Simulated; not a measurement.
**Molecular dynamics, with input and output: Si$_{2}$H$_{7}$Cl (part 1 of 5)**

The run: molecular dynamics of Si$_{2}$H$_{7}$Cl. Method and program: RHF/def2-SVP.

It belongs to a series of runs on one base structure; here: dynamics from the highest image of the converged band. Figures and captions count atoms from 1; the log counts them from 0 in places.

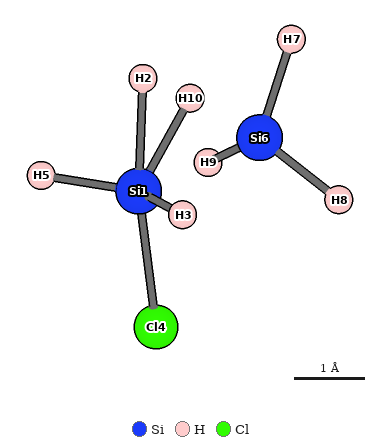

*The input geometry (ball-and-stick view, seen at a tilt; atoms are numbered from 1 in the order of the input).*

Bond lengths as drawn: Cl–Si 2.19 Å and H–Si 1.46 to 1.68 Å.

Input file:
```yaml
crystal:
  periodic: [false, false, false]
  atoms:
    - { symbol: Si, position_ang: [-0.016975, 0.133339, 0.016669] }
    - { symbol: H, position_ang: [0.793378, -0.612827, 1.291485] }
    - { symbol: H, position_ang: [0.936118, -0.511382, -0.889777] }
    - { symbol: Cl, position_ang: [-0.890861, 1.521859, -1.428219] }
    - { symbol: H, position_ang: [-1.26921, -0.330211, 0.618491] }
    - { symbol: Si, position_ang: [0.904644, 2.374793, 1.105469] }
    - { symbol: H, position_ang: [1.744062, 2.324715, 2.327234] }
    - { symbol: H, position_ang: [1.671992, 2.932877, -0.018944] }
    - { symbol: H, position_ang: [-0.355707, 3.08317, 1.380978] }
    - { symbol: H, position_ang: [0.868758, 0.561069, 1.260913] }
basis:
  gaussian: { orbitals: def2-SVP }
hamiltonian:
  xc: hf
md:
  timestep: 0.5
  n_steps: 200
  ensemble: nve
  temperature: 100.0
  initial_velocities: maxwell_boltzmann
  seed: 6741
```

Machine: 1 thread of Arm Neoverse V2, 24 GiB of memory available, shared host.

Command:
```bash
dft run input.yaml --threads 1 --pin off --max-ram 2048MiB --backend cpu --events-out ev --progress --plain --runs-dir out
```

What the program printed:
```
Engine: dft, aarch64-unknown-linux-gnu
Functional definition: HF
  exchange = exact_x
  correlation = 0
906 factors; integrals over basis functions are off by at most 3.6e-4 eV
mean field evaluation 1: about -28325.2571 eV, gradient 1.9e1 eV
mean field evaluation 2: about -28325.2584 eV, gradient 1.9e1 eV
mean field evaluation 4: about -28326.8369 eV, gradient 2.0e0 eV
mean field evaluation 8: about -28326.8580 eV, gradient 4.3e-4 eV
mean field -28326.85798944 eV, -1040.9928304781 hartree, gradient 1.9e-5 eV, S^2 0.000000; 0 other end points of the search recorded, 0 dependent functions left out
the calculation of the forces begins
reference -28326.85798944 eV, -1040.9928304781 hartree; 26, 26 occupied and 63, 63 virtual orbitals, 906 factors
md step     0: t =     0.00 fs  T =   100.0 K  F+E_penalty+E_count = -28326.85798944 eV  E_kin = 0.103408 eV  conserved = -28326.75458144 eV  (27 SCF iters)
these checks for a lower state are left out or cut short: starts, cluster_reference, orbital_swaps, neighbouring_geometries, increment
906 factors; integrals over basis functions are off by at most 3.5e-4 eV
mean field evaluation 16: about -28326.8562 eV, gradient 6.1e-5 eV
mean field -28326.85622136 eV, -1040.9927655022 hartree, gradient 6.1e-5 eV, S^2 0.000000; 0 other end points of the search recorded, 0 dependent functions left out
the calculation of the forces begins
reference -28326.85622136 eV, -1040.9927655022 hartree; 26, 26 occupied and 63, 63 virtual orbitals, 906 factors
md step     1: t =     0.50 fs  T =    98.3 K  F+E_penalty+E_count = -28326.85622136 eV  E_kin = 0.101650 eV  conserved = -28326.75457176 eV  (22 SCF iters)
[... from here on the SCF iterations and repeated set-up lines of each step are left out, up to the last step ...]
md step     2: t =     1.00 fs  T =    93.3 K  F+E_penalty+E_count = -28326.85103255 eV  E_kin = 0.096511 eV  conserved = -28326.75452165 eV  (22 SCF iters)
md step     3: t =     1.50 fs  T =    85.9 K  F+E_penalty+E_count = -28326.84325527 eV  E_kin = 0.088817 eV  conserved = -28326.75443790 eV  (22 SCF iters)
md step     4: t =     2.00 fs  T =    77.3 K  F+E_penalty+E_count = -28326.83423990 eV  E_kin = 0.079903 eV  conserved = -28326.75433691 eV  (23 SCF iters)
md step     5: t =     2.50 fs  T =    69.0 K  F+E_penalty+E_count = -28326.82559348 eV  E_kin = 0.071352 eV  conserved = -28326.75424163 eV  (23 SCF iters)
md step     6: t =     3.00 fs  T =    62.5 K  F+E_penalty+E_count = -28326.81882159 eV  E_kin = 0.064646 eV  conserved = -28326.75417522 eV  (24 SCF iters)
md step     7: t =     3.50 fs  T =    58.8 K  F+E_penalty+E_count = -28326.81497070 eV  E_kin = 0.060817 eV  conserved = -28326.75415347 eV  (23 SCF iters)
md step     8: t =     4.00 fs  T =    58.2 K  F+E_penalty+E_count = -28326.81438543 eV  E_kin = 0.060206 eV  conserved = -28326.75417925 eV  (24 SCF iters)
md step     9: t =     4.50 fs  T =    60.4 K  F+E_penalty+E_count = -28326.81666472 eV  E_kin = 0.062423 eV  conserved = -28326.75424138 eV  (23 SCF iters)
md step    10: t =     5.00 fs  T =    64.3 K  F+E_penalty+E_count = -28326.82083187 eV  E_kin = 0.066513 eV  conserved = -28326.75431924 eV  (22 SCF iters)
md step    11: t =     5.50 fs  T =    68.9 K  F+E_penalty+E_count = -28326.82565490 eV  E_kin = 0.071266 eV  conserved = -28326.75438930 eV  (22 SCF iters)
md step    12: t =     6.00 fs  T =    73.1 K  F+E_penalty+E_count = -28326.83001180 eV  E_kin = 0.075579 eV  conserved = -28326.75443250 eV  (22 SCF iters)
md step    13: t =     6.50 fs  T =    76.2 K  F+E_penalty+E_count = -28326.83319378 eV  E_kin = 0.078756 eV  conserved = -28326.75443772 eV  (22 SCF iters)
md step    14: t =     7.00 fs  T =    78.0 K  F+E_penalty+E_count = -28326.83508423 eV  E_kin = 0.080681 eV  conserved = -28326.75440324 eV  (23 SCF iters)
md step    15: t =     7.50 fs  T =    79.2 K  F+E_penalty+E_count = -28326.83619777 eV  E_kin = 0.081864 eV  conserved = -28326.75433413 eV  (23 SCF iters)
md step    16: t =     8.00 fs  T =    80.6 K  F+E_penalty+E_count = -28326.83760762 eV  E_kin = 0.083368 eV  conserved = -28326.75423994 eV  (23 SCF iters)
md step    17: t =     8.50 fs  T =    83.8 K  F+E_penalty+E_count = -28326.84080260 eV  E_kin = 0.086670 eV  conserved = -28326.75413231 eV  (23 SCF iters)
md step    18: t =     9.00 fs  T =    90.4 K  F+E_penalty+E_count = -28326.84751127 eV  E_kin = 0.093489 eV  conserved = -28326.75402189 eV  (23 SCF iters)
md step    19: t =     9.50 fs  T =   102.1 K  F+E_penalty+E_count = -28326.85952476 eV  E_kin = 0.105604 eV  conserved = -28326.75392071 eV  (23 SCF iters)
md step    20: t =    10.00 fs  T =   120.6 K  F+E_penalty+E_count = -28326.87851656 eV  E_kin = 0.124676 eV  conserved = -28326.75384054 eV  (22 SCF iters)
md step    21: t =    10.50 fs  T =   147.1 K  F+E_penalty+E_count = -28326.90586135 eV  E_kin = 0.152066 eV  conserved = -28326.75379529 eV  (22 SCF iters)
md step    22: t =    11.00 fs  T =   182.4 K  F+E_penalty+E_count = -28326.94243067 eV  E_kin = 0.188628 eV  conserved = -28326.75380239 eV  (22 SCF iters)
md step    23: t =    11.50 fs  T =   226.7 K  F+E_penalty+E_count = -28326.98834695 eV  E_kin = 0.234464 eV  conserved = -28326.75388317 eV  (29 SCF iters)
md step    24: t =    12.00 fs  T =   279.1 K  F+E_penalty+E_count = -28327.04268833 eV  E_kin = 0.288627 eV  conserved = -28326.75406144 eV  (22 SCF iters)
md step    25: t =    12.50 fs  T =   337.3 K  F+E_penalty+E_count = -28327.10316840 eV  E_kin = 0.348811 eV  conserved = -28326.75435748 eV  (22 SCF iters)
md step    26: t =    13.00 fs  T =   397.6 K  F+E_penalty+E_count = -28327.16588151 eV  E_kin = 0.411105 eV  conserved = -28326.75477693 eV  (22 SCF iters)
md step    27: t =    13.50 fs  T =   454.5 K  F+E_penalty+E_count = -28327.22528942 eV  E_kin = 0.469999 eV  conserved = -28326.75529060 eV  (22 SCF iters)
md step    28: t =    14.00 fs  T =   501.8 K  F+E_penalty+E_count = -28327.27472101 eV  E_kin = 0.518907 eV  conserved = -28326.75581439 eV  (22 SCF iters)
md step    29: t =    14.50 fs  T =   533.3 K  F+E_penalty+E_count = -28327.30766205 eV  E_kin = 0.551457 eV  conserved = -28326.75620489 eV  (22 SCF iters)
md step    30: t =    15.00 fs  T =   545.0 K  F+E_penalty+E_count = -28327.31989547 eV  E_kin = 0.563612 eV  conserved = -28326.75628312 eV  (22 SCF iters)
md step    31: t =    15.50 fs  T =   537.8 K  F+E_penalty+E_count = -28327.31204845 eV  E_kin = 0.556132 eV  conserved = -28326.75591599 eV  (22 SCF iters)
md step    32: t =    16.00 fs  T =   518.5 K  F+E_penalty+E_count = -28327.29132912 eV  E_kin = 0.536194 eV  conserved = -28326.75513499 eV  (22 SCF iters)
md step    33: t =    16.50 fs  T =   499.5 K  F+E_penalty+E_count = -28327.27076425 eV  E_kin = 0.516551 eV  conserved = -28326.75421349 eV  (22 SCF iters)
md step    34: t =    17.00 fs  T =   494.5 K  F+E_penalty+E_count = -28327.26493622 eV  E_kin = 0.511343 eV  conserved = -28326.75359319 eV  (21 SCF iters)
md step    35: t =    17.50 fs  T =   512.3 K  F+E_penalty+E_count = -28327.28342203 eV  E_kin = 0.529784 eV  conserved = -28326.75363840 eV  (22 SCF iters)
md step    36: t =    18.00 fs  T =   552.3 K  F+E_penalty+E_count = -28327.32553065 eV  E_kin = 0.571152 eV  conserved = -28326.75437866 eV  (22 SCF iters)
md step    37: t =    18.50 fs  T =   603.9 K  F+E_penalty+E_count = -28327.37998641 eV  E_kin = 0.624518 eV  conserved = -28326.75546838 eV  (21 SCF iters)
md step    38: t =    19.00 fs  T =   651.5 K  F+E_penalty+E_count = -28327.43010575 eV  E_kin = 0.673700 eV  conserved = -28326.75640547 eV  (22 SCF iters)
md step    39: t =    19.50 fs  T =   681.3 K  F+E_penalty+E_count = -28327.46137043 eV  E_kin = 0.704562 eV  conserved = -28326.75680852 eV  (22 SCF iters)
md step    40: t =    20.00 fs  T =   687.4 K  F+E_penalty+E_count = -28327.46733519 eV  E_kin = 0.710776 eV  conserved = -28326.75655901 eV  (22 SCF iters)
md step    41: t =    20.50 fs  T =   672.9 K  F+E_penalty+E_count = -28327.45160090 eV  E_kin = 0.695810 eV  conserved = -28326.75579128 eV  (22 SCF iters)
md step    42: t =    21.00 fs  T =   648.9 K  F+E_penalty+E_count = -28327.42585817 eV  E_kin = 0.671055 eV  conserved = -28326.75480302 eV  (23 SCF iters)
md step    43: t =    21.50 fs  T =   629.9 K  F+E_penalty+E_count = -28327.40530604 eV  E_kin = 0.651361 eV  conserved = -28326.75394503 eV  (23 SCF iters)
md step    44: t =    22.00 fs  T =   628.3 K  F+E_penalty+E_count = -28327.40320792 eV  E_kin = 0.649707 eV  conserved = -28326.75350055 eV  (23 SCF iters)
md step    45: t =    22.50 fs  T =   650.7 K  F+E_penalty+E_count = -28327.42648660 eV  E_kin = 0.672906 eV  conserved = -28326.75358016 eV  (22 SCF iters)
md step    46: t =    23.00 fs  T =   696.1 K  F+E_penalty+E_count = -28327.47393462 eV  E_kin = 0.719842 eV  conserved = -28326.75409214 eV  (22 SCF iters)
md step    47: t =    23.50 fs  T =   756.9 K  F+E_penalty+E_count = -28327.53751306 eV  E_kin = 0.782710 eV  conserved = -28326.75480348 eV  (22 SCF iters)
md step    48: t =    24.00 fs  T =   822.3 K  F+E_penalty+E_count = -28327.60582129 eV  E_kin = 0.850360 eV  conserved = -28326.75546081 eV  (22 SCF iters)
md step    49: t =    24.50 fs  T =   882.1 K  F+E_penalty+E_count = -28327.66800391 eV  E_kin = 0.912121 eV  conserved = -28326.75588300 eV  (23 SCF iters)
md step    50: t =    25.00 fs  T =   929.0 K  F+E_penalty+E_count = -28327.71665769 eV  E_kin = 0.960662 eV  conserved = -28326.75599609 eV  (28 SCF iters)
md step    51: t =    25.50 fs  T =   960.6 K  F+E_penalty+E_count = -28327.74915473 eV  E_kin = 0.993339 eV  conserved = -28326.75581588 eV  (23 SCF iters)
md step    52: t =    26.00 fs  T =   978.8 K  F+E_penalty+E_count = -28327.76753303 eV  E_kin = 1.012111 eV  conserved = -28326.75542188 eV  (23 SCF iters)
md step    53: t =    26.50 fs  T =   988.7 K  F+E_penalty+E_count = -28327.77733434 eV  E_kin = 1.022403 eV  conserved = -28326.75493125 eV  (22 SCF iters)
md step    54: t =    27.00 fs  T =   997.3 K  F+E_penalty+E_count = -28327.78577530 eV  E_kin = 1.031297 eV  conserved = -28326.75447792 eV  (22 SCF iters)
md step    55: t =    27.50 fs  T =  1011.0 K  F+E_penalty+E_count = -28327.79964778 eV  E_kin = 1.045469 eV  conserved = -28326.75417903 eV  (23 SCF iters)
md step    56: t =    28.00 fs  T =  1034.1 K  F+E_penalty+E_count = -28327.82348840 eV  E_kin = 1.069392 eV  conserved = -28326.75409604 eV  (23 SCF iters)
md step    57: t =    28.50 fs  T =  1068.0 K  F+E_penalty+E_count = -28327.85858978 eV  E_kin = 1.104375 eV  conserved = -28326.75421485 eV  (23 SCF iters)
md step    58: t =    29.00 fs  T =  1110.8 K  F+E_penalty+E_count = -28327.90314718 eV  E_kin = 1.148686 eV  conserved = -28326.75446086 eV  (23 SCF iters)
md step    59: t =    29.50 fs  T =  1159.1 K  F+E_penalty+E_count = -28327.95333124 eV  E_kin = 1.198591 eV  conserved = -28326.75473976 eV  (23 SCF iters)
md step    60: t =    30.00 fs  T =  1208.5 K  F+E_penalty+E_count = -28328.00469021 eV  E_kin = 1.249711 eV  conserved = -28326.75497894 eV  (23 SCF iters)
md step    61: t =    30.50 fs  T =  1255.3 K  F+E_penalty+E_count = -28328.05327334 eV  E_kin = 1.298128 eV  conserved = -28326.75514568 eV  (23 SCF iters)
md step    62: t =    31.00 fs  T =  1296.8 K  F+E_penalty+E_count = -28328.09619278 eV  E_kin = 1.340954 eV  conserved = -28326.75523849 eV  (23 SCF iters)
md step    63: t =    31.50 fs  T =  1331.1 K  F+E_penalty+E_count = -28328.13172054 eV  E_kin = 1.376455 eV  conserved = -28326.75526523 eV  (22 SCF iters)
md step    64: t =    32.00 fs  T =  1357.7 K  F+E_penalty+E_count = -28328.15920877 eV  E_kin = 1.403979 eV  conserved = -28326.75522954 eV  (22 SCF iters)
md step    65: t =    32.50 fs  T =  1377.0 K  F+E_penalty+E_count = -28328.17905700 eV  E_kin = 1.423929 eV  conserved = -28326.75512767 eV  (22 SCF iters)
md step    66: t =    33.00 fs  T =  1390.4 K  F+E_penalty+E_count = -28328.19277455 eV  E_kin = 1.437821 eV  conserved = -28326.75495399 eV  (22 SCF iters)
md step    67: t =    33.50 fs  T =  1400.6 K  F+E_penalty+E_count = -28328.20303220 eV  E_kin = 1.448317 eV  conserved = -28326.75471501 eV  (22 SCF iters)
md step    68: t =    34.00 fs  T =  1411.0 K  F+E_penalty+E_count = -28328.21353021 eV  E_kin = 1.459094 eV  conserved = -28326.75443647 eV  (22 SCF iters)
md step    69: t =    34.50 fs  T =  1425.8 K  F+E_penalty+E_count = -28328.22858253 eV  E_kin = 1.474421 eV  conserved = -28326.75416174 eV  (22 SCF iters)
md step    70: t =    35.00 fs  T =  1449.1 K  F+E_penalty+E_count = -28328.25244206 eV  E_kin = 1.498500 eV  conserved = -28326.75394164 eV  (22 SCF iters)
md step    71: t =    35.50 fs  T =  1484.1 K  F+E_penalty+E_count = -28328.28851650 eV  E_kin = 1.534695 eV  conserved = -28326.75382140 eV  (22 SCF iters)
md step    72: t =    36.00 fs  T =  1532.6 K  F+E_penalty+E_count = -28328.33867816 eV  E_kin = 1.584849 eV  conserved = -28326.75382925 eV  (22 SCF iters)
md step    73: t =    36.50 fs  T =  1594.5 K  F+E_penalty+E_count = -28328.40283640 eV  E_kin = 1.648863 eV  conserved = -28326.75397320 eV  (22 SCF iters)
md step    74: t =    37.00 fs  T =  1667.8 K  F+E_penalty+E_count = -28328.47882993 eV  E_kin = 1.724587 eV  conserved = -28326.75424287 eV  (22 SCF iters)
md step    75: t =    37.50 fs  T =  1748.4 K  F+E_penalty+E_count = -28328.56259785 eV  E_kin = 1.807980 eV  conserved = -28326.75461834 eV  (27 SCF iters)
md step    76: t =    38.00 fs  T =  1831.1 K  F+E_penalty+E_count = -28328.64853580 eV  E_kin = 1.893465 eV  conserved = -28326.75507068 eV  (22 SCF iters)
md step    77: t =    38.50 fs  T =  1909.4 K  F+E_penalty+E_count = -28328.73001330 eV  E_kin = 1.974459 eV  conserved = -28326.75555437 eV  (22 SCF iters)
md step    78: t =    39.00 fs  T =  1976.8 K  F+E_penalty+E_count = -28328.80014072 eV  E_kin = 2.044142 eV  conserved = -28326.75599866 eV  (22 SCF iters)
md step    79: t =    39.50 fs  T =  2027.5 K  F+E_penalty+E_count = -28328.85292619 eV  E_kin = 2.096628 eV  conserved = -28326.75629845 eV  (22 SCF iters)
md step    80: t =    40.00 fs  T =  2058.4 K  F+E_penalty+E_count = -28328.88488329 eV  E_kin = 2.128552 eV  conserved = -28326.75633086 eV  (22 SCF iters)
md step    81: t =    40.50 fs  T =  2070.2 K  F+E_penalty+E_count = -28328.89679901 eV  E_kin = 2.140788 eV  conserved = -28326.75601071 eV  (22 SCF iters)
md step    82: t =    41.00 fs  T =  2069.0 K  F+E_penalty+E_count = -28328.89485164 eV  E_kin = 2.139487 eV  conserved = -28326.75536467 eV  (22 SCF iters)
md step    83: t =    41.50 fs  T =  2065.0 K  F+E_penalty+E_count = -28328.88998094 eV  E_kin = 2.135398 eV  conserved = -28326.75458340 eV  (22 SCF iters)
md step    84: t =    42.00 fs  T =  2070.3 K  F+E_penalty+E_count = -28328.89484751 eV  E_kin = 2.140871 eV  conserved = -28326.75397611 eV  (22 SCF iters)
md step    85: t =    42.50 fs  T =  2094.0 K  F+E_penalty+E_count = -28328.91913965 eV  E_kin = 2.165323 eV  conserved = -28326.75381669 eV  (22 SCF iters)
md step    86: t =    43.00 fs  T =  2138.5 K  F+E_penalty+E_count = -28328.96551773 eV  E_kin = 2.211345 eV  conserved = -28326.75417256 eV  (22 SCF iters)
md step    87: t =    43.50 fs  T =  2198.8 K  F+E_penalty+E_count = -28329.02862437 eV  E_kin = 2.273759 eV  conserved = -28326.75486566 eV  (22 SCF iters)
md step    88: t =    44.00 fs  T =  2264.9 K  F+E_penalty+E_count = -28329.09772722 eV  E_kin = 2.342132 eV  conserved = -28326.75559536 eV  (22 SCF iters)
md step    89: t =    44.50 fs  T =  2325.9 K  F+E_penalty+E_count = -28329.16123807 eV  E_kin = 2.405124 eV  conserved = -28326.75611400 eV  (22 SCF iters)
md step    90: t =    45.00 fs  T =  2373.4 K  F+E_penalty+E_count = -28329.21056554 eV  E_kin = 2.454245 eV  conserved = -28326.75632044 eV  (22 SCF iters)
md step    91: t =    45.50 fs  T =  2403.7 K  F+E_penalty+E_count = -28329.24184047 eV  E_kin = 2.485597 eV  conserved = -28326.75624391 eV  (22 SCF iters)
md step    92: t =    46.00 fs  T =  2417.3 K  F+E_penalty+E_count = -28329.25562935 eV  E_kin = 2.499650 eV  conserved = -28326.75597950 eV  (22 SCF iters)
md step    93: t =    46.50 fs  T =  2417.6 K  F+E_penalty+E_count = -28329.25557547 eV  E_kin = 2.499950 eV  conserved = -28326.75562503 eV  (22 SCF iters)
md step    94: t =    47.00 fs  T =  2409.5 K  F+E_penalty+E_count = -28329.24689015 eV  E_kin = 2.491635 eV  conserved = -28326.75525521 eV  (22 SCF iters)
md step    95: t =    47.50 fs  T =  2398.5 K  F+E_penalty+E_count = -28329.23515870 eV  E_kin = 2.480245 eV  conserved = -28326.75491398 eV  (22 SCF iters)
md step    96: t =    48.00 fs  T =  2389.5 K  F+E_penalty+E_count = -28329.22556343 eV  E_kin = 2.470933 eV  conserved = -28326.75463072 eV  (22 SCF iters)
md step    97: t =    48.50 fs  T =  2386.6 K  F+E_penalty+E_count = -28329.22237599 eV  E_kin = 2.467947 eV  conserved = -28326.75442911 eV  (22 SCF iters)
md step    98: t =    49.00 fs  T =  2392.7 K  F+E_penalty+E_count = -28329.22855414 eV  E_kin = 2.474217 eV  conserved = -28326.75433675 eV  (22 SCF iters)
md step    99: t =    49.50 fs  T =  2408.8 K  F+E_penalty+E_count = -28329.24532127 eV  E_kin = 2.490938 eV  conserved = -28326.75438367 eV  (22 SCF iters)
md step   100: t =    50.00 fs  T =  2434.2 K  F+E_penalty+E_count = -28329.27175673 eV  E_kin = 2.517171 eV  conserved = -28326.75458572 eV  (27 SCF iters)
md step   101: t =    50.50 fs  T =  2465.7 K  F+E_penalty+E_count = -28329.30461359 eV  E_kin = 2.549687 eV  conserved = -28326.75492662 eV  (22 SCF iters)
md step   102: t =    51.00 fs  T =  2498.2 K  F+E_penalty+E_count = -28329.33867174 eV  E_kin = 2.583339 eV  conserved = -28326.75533310 eV  (22 SCF iters)
md step   103: t =    51.50 fs  T =  2526.2 K  F+E_penalty+E_count = -28329.36791786 eV  E_kin = 2.612242 eV  conserved = -28326.75567584 eV  (22 SCF iters)
md step   104: t =    52.00 fs  T =  2545.0 K  F+E_penalty+E_count = -28329.38752454 eV  E_kin = 2.631722 eV  conserved = -28326.75580211 eV  (22 SCF iters)
md step   105: t =    52.50 fs  T =  2553.5 K  F+E_penalty+E_count = -28329.39610087 eV  E_kin = 2.640495 eV  conserved = -28326.75560547 eV  (22 SCF iters)
md step   106: t =    53.00 fs  T =  2555.0 K  F+E_penalty+E_count = -28329.39716393 eV  E_kin = 2.642056 eV  conserved = -28326.75510746 eV  (21 SCF iters)
md step   107: t =    53.50 fs  T =  2557.0 K  F+E_penalty+E_count = -28329.39866301 eV  E_kin = 2.644169 eV  conserved = -28326.75449419 eV  (21 SCF iters)
md step   108: t =    54.00 fs  T =  2568.5 K  F+E_penalty+E_count = -28329.41009710 eV  E_kin = 2.656046 eV  conserved = -28326.75405136 eV  (21 SCF iters)
md step   109: t =    54.50 fs  T =  2595.8 K  F+E_penalty+E_count = -28329.43824114 eV  E_kin = 2.684233 eV  conserved = -28326.75400806 eV  (21 SCF iters)
md step   110: t =    55.00 fs  T =  2639.4 K  F+E_penalty+E_count = -28329.48376920 eV  E_kin = 2.729377 eV  conserved = -28326.75439254 eV  (21 SCF iters)
md step   111: t =    55.50 fs  T =  2694.0 K  F+E_penalty+E_count = -28329.54083780 eV  E_kin = 2.785821 eV  conserved = -28326.75501645 eV  (21 SCF iters)
md step   112: t =    56.00 fs  T =  2750.5 K  F+E_penalty+E_count = -28329.59982769 eV  E_kin = 2.844222 eV  conserved = -28326.75560536 eV  (21 SCF iters)
md step   113: t =    56.50 fs  T =  2800.0 K  F+E_penalty+E_count = -28329.65142534 eV  E_kin = 2.895472 eV  conserved = -28326.75595315 eV  (21 SCF iters)
```

Time and hardware: the run behind this (10 atoms in its input) took 4.2 min on one thread of Arm Neoverse V2. The machine was shared with other jobs. The program was a development build.
